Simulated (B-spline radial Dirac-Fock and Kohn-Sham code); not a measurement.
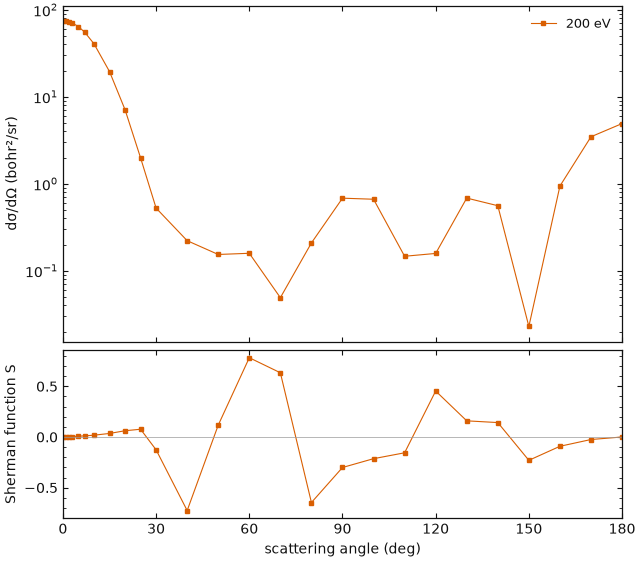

Differential cross section for elastic electron scattering and the Sherman function against angle at 200 eV, computed at the marked angles. System: neutral Cn. The calculation used Dirac partial waves in the static Dirac–Fock field with Furness–McCarthy exchange, no polarisation or absorption (a radial B-spline solver).

Q: By what factor does the cross section at 200 eV drop from 0° to 180°?

A: From 74.7 to 4.9 bohr²/sr, a factor of 15.

Q: What does this calculation give for the integrated and first transport cross sections at 200 eV, and for the share scattered backwards?

A: 16.5 and 6.54 bohr²; 21 % goes into the backward hemisphere.

Q: Where are the minima at 200 eV?

A: Near 50° (0.15 bohr²/sr), 70° (0.049 bohr²/sr), 110° (0.15 bohr²/sr) and 150° (0.023 bohr²/sr), to the spacing of the grid.

Q: How polarised can the scattered electrons become at 200 eV?

A: The Sherman function reaches 0.78 near 60° on this grid. Near a deep minimum it can peak far higher between the marked angles.
